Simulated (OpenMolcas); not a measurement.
**doublet [CH4]+ at 3 levels**

We compute a comparison of 3 runs (UHF/STO-3G, UPBE/STO-3G, UPBE0/STO-3G) of doublet [CH4]+. 

The calculation is run with OpenMolcas 26.06.

1 further run of the same task is left out (set aside as unsound or not needed).

## 1. Starting point

[CH4]+: 5 atoms, total charge +1, spin state doublet. SMILES of the parent species: `C`. The coordinates come from a PBE0-D4/def2-TZVP relaxation. That shape belongs to the parent species and isn't relaxed for this state.

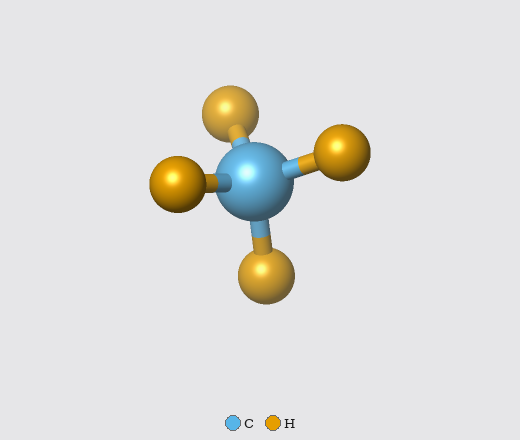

Viewed from a chosen angle; carbon blue, hydrogen amber.

## 2. A single-point energy at UHF/STO-3G (run 1)

mol.xyz reads:

```xyz
5

C      0.000000     0.000000     0.000000
H      0.159000    -0.243200     1.050200
H     -1.006700     0.395200    -0.132900
H      0.119700    -0.899500    -0.603300
H      0.728100     0.747400    -0.313900
```

test.inp reads:

```
* CH4 Hartree-Fock
&GATEWAY
BasLib=$CurrDir
Coord=mol.xyz
Basis=STO-3G
Group=NoSym
&SEWARD
&SCF
UHF
Charge=1
Spin=2
Thresholds=1e-10 1e-07 1e-07 1e-05
PrOrbitals=1 1
```

The basis set STO-3G is read from a file made from the Basis Set Exchange's data (not shown).

Run with:

```sh
$ export MOLCAS_MEM=1860
$ pymolcas test.inp > test.log
```

Output:

```text
--- Start Module: gateway ---
[...]
--- Stop Module: gateway /rc=_RC_ALL_IS_WELL_ ---
--- Start Module: seward ---
[...]
      Basis functions            9
--- Stop Module: seward /rc=_RC_ALL_IS_WELL_ ---
--- Start Module: scf ---
[...]
       Convergence after  42 Iterations
[...]
::    Total SCF energy                                -39.2412151386
[...]
      Total spin, S                                     0.5020069573
[...]
      Total electronic charge=    9.000000
      Total            charge=    1.000000
[...]
      Dipole Moment (debye):
      Origin of the operator (angstrom)=    0.0000   -0.0000    0.0000
                   X=  1.5807E-01               Y= -2.4082E-01               Z=  1.0418E+00           Total=  1.0809E+00
      Center of Charge (angstrom)
[...]
--- Stop Module: scf /rc=_RC_ALL_IS_WELL_ ---
[...]
```

Run time: 2.2 s. Hardware: 1 thread of Arm Neoverse V1, shared host; peak memory 0.37 GiB.

## 3. The energy at UPBE/STO-3G (run 2)

mol.xyz is that of step 2.

test.inp reads:

```
* CH4 Kohn-Sham DFT
>>> EXPORT MOLCAS_PRINT=2

&gateway
  baslib=$CurrDir
  coord=mol.xyz
  basis=STO-3G
  group=NoSym

&seward
  gridinput
  Grid=UltraFine
  End of Grid

&scf
  uhf
  charge=1
  spin=2
  ksdft=PBE
  thresholds=1e-10 1e-07 1e-07 1e-05
  prorbitals=1 1
```

The basis set STO-3G is read from a file made from the Basis Set Exchange's data (not shown).

Run with:

```sh
$ export MOLCAS_MEM=1860
$ pymolcas test.inp > test.log
```

Output:

```text
--- Start Module: gateway ---
[...]
--- Stop Module: gateway /rc=_RC_ALL_IS_WELL_ ---
--- Start Module: seward ---
[...]
      Basis functions            9
--- Stop Module: seward /rc=_RC_ALL_IS_WELL_ ---
--- Start Module: scf ---
[...]
       Convergence after  37 Iterations
[...]
::    Total KS-DFT energy                             -39.4599098616
[...]
      Total spin, S                                     0.5001887583
[...]
      Total electronic charge=    9.000000
      Total            charge=    1.000000
[...]
      Dipole Moment (debye):
      Origin of the operator (angstrom)=    0.0000   -0.0000    0.0000
                   X=  2.9497E-04               Y= -7.1000E-05               Z=  2.0007E-04           Total=  3.6343E-04
      Center of Charge (angstrom)
[...]
--- Stop Module: scf /rc=_RC_ALL_IS_WELL_ ---
[...]
```

It took 12 s on 1 thread of Arm Neoverse V1, shared host; peak memory 0.37 GiB.

## 4. The energy at UPBE0/STO-3G (run 3)

mol.xyz is that of step 3.

test.input reads:

```
&gateway
 baslib = $CurrDir
 coord = mol.xyz
 basis = STO-3G
 group = NoSym

&seward
 gridinput
 Grid=UltraFine
 End of Grid

&scf
 uhf
 charge = 1
 spin = 2
 ksdft = PBE0
 thresholds = 1e-10 1e-07 1e-07 1e-05
 prorbitals = 1 1
```

The basis set STO-3G is read from a file made from the Basis Set Exchange's data (not shown).

Run with:

```sh
$ export MOLCAS_MEM=1860
$ pymolcas test.input > test.log
```

Output:

```text
--- Start Module: gateway ---
[...]
--- Stop Module: gateway /rc=_RC_ALL_IS_WELL_ ---
--- Start Module: seward ---
[...]
      Basis functions            9
--- Stop Module: seward /rc=_RC_ALL_IS_WELL_ ---
--- Start Module: scf ---
[...]
       Convergence after  23 Iterations
[...]
::    Total KS-DFT energy                             -39.4712551739
[...]
      Total spin, S                                     0.5004534068
[...]
      Total electronic charge=    9.000000
      Total            charge=    1.000000
[...]
      Dipole Moment (debye):
      Origin of the operator (angstrom)=    0.0000   -0.0000    0.0000
                   X=  4.0701E-04               Y= -2.8385E-05               Z=  2.5694E-04           Total=  4.8217E-04
      Center of Charge (angstrom)
[...]
--- Stop Module: scf /rc=_RC_ALL_IS_WELL_ ---
[...]
```

Wall time 8.4 s (1 thread of Arm Neoverse V1, shared host); peak memory 0.37 GiB.

## 5. The series

```
run         level  integration grid  energy (Eh)  HOMO energy (eV)  LUMO energy (eV)   ⟨S²⟩  wall time
  1    UHF/STO-3G                 –   -39.241215            -24.34            -12.33  0.754      2.2 s
  2   UPBE/STO-3G         UltraFine   -39.459910            -19.37            -19.02  0.750       12 s
  3  UPBE0/STO-3G         UltraFine   -39.471255            -20.82            -17.71  0.751      8.4 s
```

## 6. Summary of results

```
                                 quantity         value
                      run 3: total energy  -39.47126 Eh
run 3: HOMO energy (highest over α and β)     -20.82 eV
 run 3: LUMO energy (lowest over α and β)     -17.71 eV
                              run 3: ⟨S²⟩         0.751
```

**Reading.** Totals of different functionals can't be ranked against each other. In runs 1, 2, 3 the basis is minimal, so the values are rough. All runs together took 23 s, the longest 12 s.
